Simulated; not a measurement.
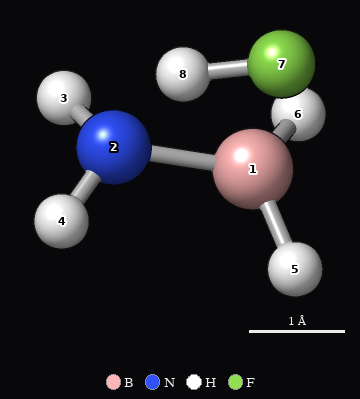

The starting structure (ball-and-stick view, seen at a tilt; atoms are numbered from 1 in the order of the input). Bond lengths as drawn: B–H 1.21 Å, B–N 1.50 Å, F–H 1.05 Å and H–N 1.02 Å.

## BNH5F: molecular dynamics (part 1 of 3)

- system: BNH5F
- method: RKS PBE0-D4/def2-SVP

It belongs to a series of runs on one base structure; here: dynamics from the highest image of the converged band. Figures and captions count atoms from 1; the log counts them from 0 in places.

**The input**
```yaml
crystal:
  periodic: [false, false, false]
  atoms:
    - { symbol: B, position_ang: [-0.008389, 0.090777, 0.252128] }
    - { symbol: "N", position_ang: [-0.012032, 0.065233, 1.75624] }
    - { symbol: H, position_ang: [-0.797866, -0.379404, 2.220104] }
    - { symbol: H, position_ang: [0.858678, -0.158373, 2.227674] }
    - { symbol: H, position_ang: [1.070156, -0.013127, -0.278998] }
    - { symbol: H, position_ang: [-1.015164, -0.29434, -0.290053] }
    - { symbol: F, position_ang: [-0.248004, 1.860694, 0.378628] }
    - { symbol: H, position_ang: [-0.192878, 1.42694, 1.337977] }
basis:
  gaussian: { orbitals: def2-SVP }
hamiltonian:
  xc: pbe0
  dispersion: d4
md:
  timestep: 0.5
  n_steps: 200
  ensemble: nve
  temperature: 300.0
  initial_velocities: maxwell_boltzmann
  seed: 11233
```

Hardware: 1 thread of Arm Neoverse V2, 24 GiB of memory available, shared host.

Launched with:
```bash
dft run input.yaml --threads 1 --pin off --max-ram 2048MiB --backend cpu --events-out ev --progress --plain --runs-dir out
```

**Output**
```
Engine: dft, aarch64-unknown-linux-gnu
Functional definition: PBE0
  parameter a = 0.25
  parameter kappa = 0.804
  parameter beta = 0.06672455060314922
  exchange = (1 - a)*pbe_x(kappa = kappa, mu = beta*pi^2/3) + a*exact_x
  correlation = pbe_c(beta = beta)
741 factors; integrals over basis functions are off by at most 3.7e-4 eV
mean field evaluation 1: about -4952.1072 eV, gradient 4.4e1 eV
mean field evaluation 2: about -4950.4262 eV, gradient 5.2e1 eV
mean field evaluation 4: about -4955.9318 eV, gradient 2.1e0 eV
mean field evaluation 8: about -4955.9314 eV, gradient 9.6e-3 eV
mean field -4955.93140748 eV, -182.1271199739 hartree, gradient 3.9e-5 eV, S^2 0.000000; 0 other end points of the search recorded, 0 dependent functions left out
the calculation of the forces begins
reference -4955.93142850 eV, -182.1271207463 hartree; 13, 13 occupied and 54, 54 virtual orbitals, 741 factors
md step     0: t =     0.00 fs  T =   300.0 K  F+E_penalty+E_count = -4955.99760293 eV  E_kin = 0.232668 eV  conserved = -4955.76493493 eV  (22 SCF iters)
these checks for a lower state are left out or cut short: starts, cluster_reference, orbital_swaps, neighbouring_geometries, increment
741 factors; integrals over basis functions are off by at most 3.7e-4 eV
mean field evaluation 16: about -4955.9259 eV, gradient 5.2e-2 eV
mean field -4955.92592699 eV, -182.1269185696 hartree, gradient 5.5e-5 eV, S^2 0.000000; 0 other end points of the search recorded, 0 dependent functions left out
the calculation of the forces begins
reference -4955.92594794 eV, -182.1269193396 hartree; 13, 13 occupied and 54, 54 virtual orbitals, 741 factors
md step     1: t =     0.50 fs  T =   292.9 K  F+E_penalty+E_count = -4955.99212907 eV  E_kin = 0.227192 eV  conserved = -4955.76493671 eV  (24 SCF iters, 3 dispersion substeps)
[... from here on the SCF iterations and repeated set-up lines of each step are left out, up to the last step ...]
md step     2: t =     1.00 fs  T =   272.8 K  F+E_penalty+E_count = -4955.97634332 eV  E_kin = 0.211535 eV  conserved = -4955.76480848 eV  (24 SCF iters, 3 dispersion substeps)
md step     3: t =     1.50 fs  T =   242.4 K  F+E_penalty+E_count = -4955.95253989 eV  E_kin = 0.187974 eV  conserved = -4955.76456606 eV  (23 SCF iters, 3 dispersion substeps)
md step     4: t =     2.00 fs  T =   206.9 K  F+E_penalty+E_count = -4955.92475449 eV  E_kin = 0.160493 eV  conserved = -4955.76426158 eV  (24 SCF iters, 3 dispersion substeps)
md step     5: t =     2.50 fs  T =   172.7 K  F+E_penalty+E_count = -4955.89790959 eV  E_kin = 0.133935 eV  conserved = -4955.76397478 eV  (23 SCF iters, 3 dispersion substeps)
md step     6: t =     3.00 fs  T =   145.4 K  F+E_penalty+E_count = -4955.87656076 eV  E_kin = 0.112771 eV  conserved = -4955.76378987 eV  (24 SCF iters, 3 dispersion substeps)
md step     7: t =     3.50 fs  T =   128.7 K  F+E_penalty+E_count = -4955.86361319 eV  E_kin = 0.099852 eV  conserved = -4955.76376159 eV  (24 SCF iters, 3 dispersion substeps)
md step     8: t =     4.00 fs  T =   123.3 K  F+E_penalty+E_count = -4955.85951592 eV  E_kin = 0.095630 eV  conserved = -4955.76388603 eV  (24 SCF iters, 3 dispersion substeps)
md step     9: t =     4.50 fs  T =   126.7 K  F+E_penalty+E_count = -4955.86234379 eV  E_kin = 0.098244 eV  conserved = -4955.76409968 eV  (25 SCF iters, 3 dispersion substeps)
md step    10: t =     5.00 fs  T =   134.7 K  F+E_penalty+E_count = -4955.86875991 eV  E_kin = 0.104446 eV  conserved = -4955.76431370 eV  (25 SCF iters, 3 dispersion substeps)
md step    11: t =     5.50 fs  T =   143.0 K  F+E_penalty+E_count = -4955.87535532 eV  E_kin = 0.110896 eV  conserved = -4955.76445951 eV  (24 SCF iters, 3 dispersion substeps)
md step    12: t =     6.00 fs  T =   148.5 K  F+E_penalty+E_count = -4955.87970178 eV  E_kin = 0.115188 eV  conserved = -4955.76451390 eV  (25 SCF iters, 3 dispersion substeps)
md step    13: t =     6.50 fs  T =   149.9 K  F+E_penalty+E_count = -4955.88074212 eV  E_kin = 0.116249 eV  conserved = -4955.76449325 eV  (24 SCF iters, 3 dispersion substeps)
md step    14: t =     7.00 fs  T =   147.2 K  F+E_penalty+E_count = -4955.87858279 eV  E_kin = 0.114151 eV  conserved = -4955.76443149 eV  (25 SCF iters, 3 dispersion substeps)
md step    15: t =     7.50 fs  T =   141.4 K  F+E_penalty+E_count = -4955.87400660 eV  E_kin = 0.109648 eV  conserved = -4955.76435877 eV  (25 SCF iters, 3 dispersion substeps)
md step    16: t =     8.00 fs  T =   133.8 K  F+E_penalty+E_count = -4955.86802385 eV  E_kin = 0.103733 eV  conserved = -4955.76429061 eV  (25 SCF iters, 3 dispersion substeps)
md step    17: t =     8.50 fs  T =   125.6 K  F+E_penalty+E_count = -4955.86163637 eV  E_kin = 0.097410 eV  conserved = -4955.76422638 eV  (25 SCF iters, 3 dispersion substeps)
md step    18: t =     9.00 fs  T =   118.2 K  F+E_penalty+E_count = -4955.85583368 eV  E_kin = 0.091677 eV  conserved = -4955.76415716 eV  (23 SCF iters, 3 dispersion substeps)
md step    19: t =     9.50 fs  T =   113.0 K  F+E_penalty+E_count = -4955.85171349 eV  E_kin = 0.087637 eV  conserved = -4955.76407649 eV  (25 SCF iters, 3 dispersion substeps)
md step    20: t =    10.00 fs  T =   111.6 K  F+E_penalty+E_count = -4955.85055751 eV  E_kin = 0.086566 eV  conserved = -4955.76399131 eV  (24 SCF iters, 3 dispersion substeps)
md step    21: t =    10.50 fs  T =   115.8 K  F+E_penalty+E_count = -4955.85370446 eV  E_kin = 0.089779 eV  conserved = -4955.76392503 eV  (25 SCF iters, 3 dispersion substeps)
md step    22: t =    11.00 fs  T =   126.7 K  F+E_penalty+E_count = -4955.86217697 eV  E_kin = 0.098267 eV  conserved = -4955.76391007 eV  (25 SCF iters, 3 dispersion substeps)
md step    23: t =    11.50 fs  T =   144.7 K  F+E_penalty+E_count = -4955.87618709 eV  E_kin = 0.112216 eV  conserved = -4955.76397155 eV  (25 SCF iters, 3 dispersion substeps)
md step    24: t =    12.00 fs  T =   168.5 K  F+E_penalty+E_count = -4955.89476440 eV  E_kin = 0.130650 eV  conserved = -4955.76411428 eV  (25 SCF iters, 3 dispersion substeps)
md step    25: t =    12.50 fs  T =   195.2 K  F+E_penalty+E_count = -4955.91570215 eV  E_kin = 0.151380 eV  conserved = -4955.76432256 eV  (25 SCF iters, 3 dispersion substeps)
md step    26: t =    13.00 fs  T =   220.8 K  F+E_penalty+E_count = -4955.93583146 eV  E_kin = 0.171261 eV  conserved = -4955.76457022 eV  (24 SCF iters, 3 dispersion substeps)
md step    27: t =    13.50 fs  T =   240.7 K  F+E_penalty+E_count = -4955.95148362 eV  E_kin = 0.186657 eV  conserved = -4955.76482639 eV  (24 SCF iters, 3 dispersion substeps)
md step    28: t =    14.00 fs  T =   250.2 K  F+E_penalty+E_count = -4955.95905481 eV  E_kin = 0.194010 eV  conserved = -4955.76504440 eV  (24 SCF iters, 3 dispersion substeps)
md step    29: t =    14.50 fs  T =   245.9 K  F+E_penalty+E_count = -4955.95581411 eV  E_kin = 0.190674 eV  conserved = -4955.76514025 eV  (23 SCF iters, 3 dispersion substeps)
md step    30: t =    15.00 fs  T =   227.2 K  F+E_penalty+E_count = -4955.94121323 eV  E_kin = 0.176218 eV  conserved = -4955.76499514 eV  (24 SCF iters, 3 dispersion substeps)
md step    31: t =    15.50 fs  T =   198.6 K  F+E_penalty+E_count = -4955.91855400 eV  E_kin = 0.154020 eV  conserved = -4955.76453358 eV  (23 SCF iters, 3 dispersion substeps)
md step    32: t =    16.00 fs  T =   170.1 K  F+E_penalty+E_count = -4955.89579989 eV  E_kin = 0.131930 eV  conserved = -4955.76386960 eV  (22 SCF iters, 3 dispersion substeps)
md step    33: t =    16.50 fs  T =   154.9 K  F+E_penalty+E_count = -4955.88351907 eV  E_kin = 0.120155 eV  conserved = -4955.76336420 eV  (23 SCF iters, 3 dispersion substeps)
md step    34: t =    17.00 fs  T =   162.5 K  F+E_penalty+E_count = -4955.88943033 eV  E_kin = 0.126031 eV  conserved = -4955.76339918 eV  (23 SCF iters, 3 dispersion substeps)
md step    35: t =    17.50 fs  T =   192.0 K  F+E_penalty+E_count = -4955.91293271 eV  E_kin = 0.148925 eV  conserved = -4955.76400739 eV  (24 SCF iters, 3 dispersion substeps)
md step    36: t =    18.00 fs  T =   232.0 K  F+E_penalty+E_count = -4955.94472000 eV  E_kin = 0.179910 eV  conserved = -4955.76481017 eV  (24 SCF iters, 3 dispersion substeps)
md step    37: t =    18.50 fs  T =   266.8 K  F+E_penalty+E_count = -4955.97229032 eV  E_kin = 0.206930 eV  conserved = -4955.76536061 eV  (24 SCF iters, 3 dispersion substeps)
md step    38: t =    19.00 fs  T =   285.1 K  F+E_penalty+E_count = -4955.98661244 eV  E_kin = 0.221145 eV  conserved = -4955.76546756 eV  (23 SCF iters, 3 dispersion substeps)
md step    39: t =    19.50 fs  T =   283.7 K  F+E_penalty+E_count = -4955.98525565 eV  E_kin = 0.220041 eV  conserved = -4955.76521508 eV  (23 SCF iters, 3 dispersion substeps)
md step    40: t =    20.00 fs  T =   266.4 K  F+E_penalty+E_count = -4955.97142832 eV  E_kin = 0.206628 eV  conserved = -4955.76479985 eV  (24 SCF iters, 3 dispersion substeps)
md step    41: t =    20.50 fs  T =   240.8 K  F+E_penalty+E_count = -4955.95113433 eV  E_kin = 0.186744 eV  conserved = -4955.76439065 eV  (24 SCF iters, 3 dispersion substeps)
md step    42: t =    21.00 fs  T =   214.7 K  F+E_penalty+E_count = -4955.93056939 eV  E_kin = 0.166494 eV  conserved = -4955.76407530 eV  (25 SCF iters, 3 dispersion substeps)
md step    43: t =    21.50 fs  T =   194.4 K  F+E_penalty+E_count = -4955.91465957 eV  E_kin = 0.150788 eV  conserved = -4955.76387186 eV  (25 SCF iters, 3 dispersion substeps)
md step    44: t =    22.00 fs  T =   184.2 K  F+E_penalty+E_count = -4955.90665711 eV  E_kin = 0.142891 eV  conserved = -4955.76376647 eV  (24 SCF iters, 3 dispersion substeps)
md step    45: t =    22.50 fs  T =   186.3 K  F+E_penalty+E_count = -4955.90826198 eV  E_kin = 0.144512 eV  conserved = -4955.76374950 eV  (25 SCF iters, 3 dispersion substeps)
md step    46: t =    23.00 fs  T =   201.0 K  F+E_penalty+E_count = -4955.91973089 eV  E_kin = 0.155896 eV  conserved = -4955.76383468 eV  (25 SCF iters, 3 dispersion substeps)
md step    47: t =    23.50 fs  T =   226.5 K  F+E_penalty+E_count = -4955.93968489 eV  E_kin = 0.175629 eV  conserved = -4955.76405602 eV  (25 SCF iters, 3 dispersion substeps)
md step    48: t =    24.00 fs  T =   258.2 K  F+E_penalty+E_count = -4955.96466704 eV  E_kin = 0.200224 eV  conserved = -4955.76444254 eV  (24 SCF iters, 3 dispersion substeps)
md step    49: t =    24.50 fs  T =   288.7 K  F+E_penalty+E_count = -4955.98884828 eV  E_kin = 0.223878 eV  conserved = -4955.76497022 eV  (23 SCF iters, 3 dispersion substeps)
md step    50: t =    25.00 fs  T =   308.3 K  F+E_penalty+E_count = -4956.00461332 eV  E_kin = 0.239116 eV  conserved = -4955.76549777 eV  (23 SCF iters, 3 dispersion substeps)
md step    51: t =    25.50 fs  T =   308.4 K  F+E_penalty+E_count = -4956.00492648 eV  E_kin = 0.239194 eV  conserved = -4955.76573273 eV  (22 SCF iters, 3 dispersion substeps)
md step    52: t =    26.00 fs  T =   286.8 K  F+E_penalty+E_count = -4955.98776177 eV  E_kin = 0.222416 eV  conserved = -4955.76534606 eV  (23 SCF iters, 3 dispersion substeps)
md step    53: t =    26.50 fs  T =   253.1 K  F+E_penalty+E_count = -4955.96059510 eV  E_kin = 0.196274 eV  conserved = -4955.76432117 eV  (23 SCF iters, 3 dispersion substeps)
md step    54: t =    27.00 fs  T =   227.7 K  F+E_penalty+E_count = -4955.93987876 eV  E_kin = 0.176614 eV  conserved = -4955.76326440 eV  (24 SCF iters, 3 dispersion substeps)
md step    55: t =    27.50 fs  T =   230.4 K  F+E_penalty+E_count = -4955.94170509 eV  E_kin = 0.178658 eV  conserved = -4955.76304748 eV  (24 SCF iters, 3 dispersion substeps)
md step    56: t =    28.00 fs  T =   264.9 K  F+E_penalty+E_count = -4955.96931226 eV  E_kin = 0.205433 eV  conserved = -4955.76387954 eV  (24 SCF iters, 3 dispersion substeps)
md step    57: t =    28.50 fs  T =   316.0 K  F+E_penalty+E_count = -4956.01016111 eV  E_kin = 0.245103 eV  conserved = -4955.76505821 eV  (23 SCF iters, 3 dispersion substeps)
md step    58: t =    29.00 fs  T =   361.2 K  F+E_penalty+E_count = -4956.04589300 eV  E_kin = 0.280108 eV  conserved = -4955.76578513 eV  (23 SCF iters, 3 dispersion substeps)
md step    59: t =    29.50 fs  T =   384.7 K  F+E_penalty+E_count = -4956.06418546 eV  E_kin = 0.298348 eV  conserved = -4955.76583771 eV  (24 SCF iters, 3 dispersion substeps)
md step    60: t =    30.00 fs  T =   383.4 K  F+E_penalty+E_count = -4956.06277966 eV  E_kin = 0.297330 eV  conserved = -4955.76544985 eV  (24 SCF iters, 3 dispersion substeps)
md step    61: t =    30.50 fs  T =   363.2 K  F+E_penalty+E_count = -4956.04659160 eV  E_kin = 0.281670 eV  conserved = -4955.76492149 eV  (24 SCF iters, 3 dispersion substeps)
md step    62: t =    31.00 fs  T =   333.8 K  F+E_penalty+E_count = -4956.02330249 eV  E_kin = 0.258873 eV  conserved = -4955.76442909 eV  (24 SCF iters, 3 dispersion substeps)
md step    63: t =    31.50 fs  T =   304.9 K  F+E_penalty+E_count = -4956.00047023 eV  E_kin = 0.236432 eV  conserved = -4955.76403815 eV  (24 SCF iters, 3 dispersion substeps)
md step    64: t =    32.00 fs  T =   284.3 K  F+E_penalty+E_count = -4955.98426102 eV  E_kin = 0.220488 eV  conserved = -4955.76377313 eV  (24 SCF iters, 3 dispersion substeps)
md step    65: t =    32.50 fs  T =   277.5 K  F+E_penalty+E_count = -4955.97888432 eV  E_kin = 0.215221 eV  conserved = -4955.76366340 eV  (24 SCF iters, 3 dispersion substeps)
md step    66: t =    33.00 fs  T =   286.6 K  F+E_penalty+E_count = -4955.98604895 eV  E_kin = 0.222294 eV  conserved = -4955.76375519 eV  (25 SCF iters, 3 dispersion substeps)
md step    67: t =    33.50 fs  T =   309.7 K  F+E_penalty+E_count = -4956.00425871 eV  E_kin = 0.240163 eV  conserved = -4955.76409576 eV  (24 SCF iters, 3 dispersion substeps)
md step    68: t =    34.00 fs  T =   339.8 K  F+E_penalty+E_count = -4956.02820973 eV  E_kin = 0.263522 eV  conserved = -4955.76468790 eV  (23 SCF iters, 3 dispersion substeps)
md step    69: t =    34.50 fs  T =   365.6 K  F+E_penalty+E_count = -4956.04899651 eV  E_kin = 0.283583 eV  conserved = -4955.76541308 eV  (24 SCF iters, 3 dispersion substeps)
md step    70: t =    35.00 fs  T =   374.3 K  F+E_penalty+E_count = -4956.05625806 eV  E_kin = 0.290306 eV  conserved = -4955.76595217 eV  (23 SCF iters, 3 dispersion substeps)
md step    71: t =    35.50 fs  T =   357.7 K  F+E_penalty+E_count = -4956.04323115 eV  E_kin = 0.277396 eV  conserved = -4955.76583528 eV  (24 SCF iters, 3 dispersion substeps)
md step    72: t =    36.00 fs  T =   320.7 K  F+E_penalty+E_count = -4956.01352728 eV  E_kin = 0.248716 eV  conserved = -4955.76481139 eV  (23 SCF iters, 3 dispersion substeps)
md step    73: t =    36.50 fs  T =   284.4 K  F+E_penalty+E_count = -4955.98394981 eV  E_kin = 0.220553 eV  conserved = -4955.76339698 eV  (23 SCF iters, 3 dispersion substeps)
md step    74: t =    37.00 fs  T =   275.1 K  F+E_penalty+E_count = -4955.97608825 eV  E_kin = 0.213332 eV  conserved = -4955.76275663 eV  (23 SCF iters, 3 dispersion substeps)
md step    75: t =    37.50 fs  T =   304.3 K  F+E_penalty+E_count = -4955.99947495 eV  E_kin = 0.235977 eV  conserved = -4955.76349842 eV  (25 SCF iters, 3 dispersion substeps)
md step    76: t =    38.00 fs  T =   358.6 K  F+E_penalty+E_count = -4956.04306723 eV  E_kin = 0.278151 eV  conserved = -4955.76491661 eV  (24 SCF iters, 3 dispersion substeps)
md step    77: t =    38.50 fs  T =   411.6 K  F+E_penalty+E_count = -4956.08510566 eV  E_kin = 0.319212 eV  conserved = -4955.76589403 eV  (24 SCF iters, 3 dispersion substeps)
md step    78: t =    39.00 fs  T =   442.8 K  F+E_penalty+E_count = -4956.10939537 eV  E_kin = 0.343387 eV  conserved = -4955.76600865 eV  (23 SCF iters, 3 dispersion substeps)
md step    79: t =    39.50 fs  T =   447.3 K  F+E_penalty+E_count = -4956.11242686 eV  E_kin = 0.346902 eV  conserved = -4955.76552454 eV  (24 SCF iters, 3 dispersion substeps)
md step    80: t =    40.00 fs  T =   432.5 K  F+E_penalty+E_count = -4956.10032008 eV  E_kin = 0.335468 eV  conserved = -4955.76485210 eV  (24 SCF iters, 3 dispersion substeps)
md step    81: t =    40.50 fs  T =   410.8 K  F+E_penalty+E_count = -4956.08285099 eV  E_kin = 0.318602 eV  conserved = -4955.76424909 eV  (24 SCF iters, 3 dispersion substeps)
md step    82: t =    41.00 fs  T =   393.9 K  F+E_penalty+E_count = -4956.06927338 eV  E_kin = 0.305457 eV  conserved = -4955.76381666 eV  (24 SCF iters, 3 dispersion substeps)
md step    83: t =    41.50 fs  T =   390.5 K  F+E_penalty+E_count = -4956.06641908 eV  E_kin = 0.302833 eV  conserved = -4955.76358646 eV  (24 SCF iters, 3 dispersion substeps)
md step    84: t =    42.00 fs  T =   405.4 K  F+E_penalty+E_count = -4956.07796296 eV  E_kin = 0.314380 eV  conserved = -4955.76358253 eV  (25 SCF iters, 3 dispersion substeps)
md step    85: t =    42.50 fs  T =   438.5 K  F+E_penalty+E_count = -4956.10393791 eV  E_kin = 0.340097 eV  conserved = -4955.76384141 eV  (24 SCF iters, 3 dispersion substeps)
md step    86: t =    43.00 fs  T =   484.6 K  F+E_penalty+E_count = -4956.14020328 eV  E_kin = 0.375811 eV  conserved = -4955.76439250 eV  (24 SCF iters, 3 dispersion substeps)
md step    87: t =    43.50 fs  T =   532.5 K  F+E_penalty+E_count = -4956.17818677 eV  E_kin = 0.412992 eV  conserved = -4955.76519512 eV  (24 SCF iters, 3 dispersion substeps)
md step    88: t =    44.00 fs  T =   567.1 K  F+E_penalty+E_count = -4956.20586702 eV  E_kin = 0.439833 eV  conserved = -4955.76603441 eV  (24 SCF iters, 3 dispersion substeps)
md step    89: t =    44.50 fs  T =   573.8 K  F+E_penalty+E_count = -4956.21146676 eV  E_kin = 0.445020 eV  conserved = -4955.76644717 eV  (23 SCF iters, 3 dispersion substeps)
md step    90: t =    45.00 fs  T =   547.6 K  F+E_penalty+E_count = -4956.19057830 eV  E_kin = 0.424683 eV  conserved = -4955.76589485 eV  (23 SCF iters, 3 dispersion substeps)
md step    91: t =    45.50 fs  T =   501.8 K  F+E_penalty+E_count = -4956.15357682 eV  E_kin = 0.389210 eV  conserved = -4955.76436676 eV  (24 SCF iters, 3 dispersion substeps)
md step    92: t =    46.00 fs  T =   466.3 K  F+E_penalty+E_count = -4956.12453118 eV  E_kin = 0.361631 eV  conserved = -4955.76290032 eV  (23 SCF iters, 3 dispersion substeps)
md step    93: t =    46.50 fs  T =   467.6 K  F+E_penalty+E_count = -4956.12544702 eV  E_kin = 0.362620 eV  conserved = -4955.76282657 eV  (23 SCF iters, 3 dispersion substeps)
md step    94: t =    47.00 fs  T =   507.0 K  F+E_penalty+E_count = -4956.15742209 eV  E_kin = 0.393247 eV  conserved = -4955.76417467 eV  (24 SCF iters, 3 dispersion substeps)
md step    95: t =    47.50 fs  T =   560.3 K  F+E_penalty+E_count = -4956.20021209 eV  E_kin = 0.434550 eV  conserved = -4955.76566167 eV  (24 SCF iters, 3 dispersion substeps)
md step    96: t =    48.00 fs  T =   598.4 K  F+E_penalty+E_count = -4956.23037260 eV  E_kin = 0.464107 eV  conserved = -4955.76626567 eV  (24 SCF iters, 3 dispersion substeps)
md step    97: t =    48.50 fs  T =   607.1 K  F+E_penalty+E_count = -4956.23681071 eV  E_kin = 0.470843 eV  conserved = -4955.76596751 eV  (24 SCF iters, 3 dispersion substeps)
md step    98: t =    49.00 fs  T =   589.4 K  F+E_penalty+E_count = -4956.22232491 eV  E_kin = 0.457078 eV  conserved = -4955.76524659 eV  (23 SCF iters, 3 dispersion substeps)
md step    99: t =    49.50 fs  T =   557.7 K  F+E_penalty+E_count = -4956.19705966 eV  E_kin = 0.432549 eV  conserved = -4955.76451108 eV  (24 SCF iters, 3 dispersion substeps)
md step   100: t =    50.00 fs  T =   526.4 K  F+E_penalty+E_count = -4956.17217883 eV  E_kin = 0.408225 eV  conserved = -4955.76395393 eV  (24 SCF iters, 3 dispersion substeps)
md step   101: t =    50.50 fs  T =   506.5 K  F+E_penalty+E_count = -4956.15648062 eV  E_kin = 0.392844 eV  conserved = -4955.76363711 eV  (24 SCF iters, 3 dispersion substeps)
md step   102: t =    51.00 fs  T =   504.8 K  F+E_penalty+E_count = -4956.15507188 eV  E_kin = 0.391482 eV  conserved = -4955.76358952 eV  (25 SCF iters, 3 dispersion substeps)
```

Timing: the PBE0-D4/def2-SVP dynamics run behind this (8 atoms in its input) took 4.9 min (wall time) on one thread of Arm Neoverse V2. The machine was shared, and the program was a development build.
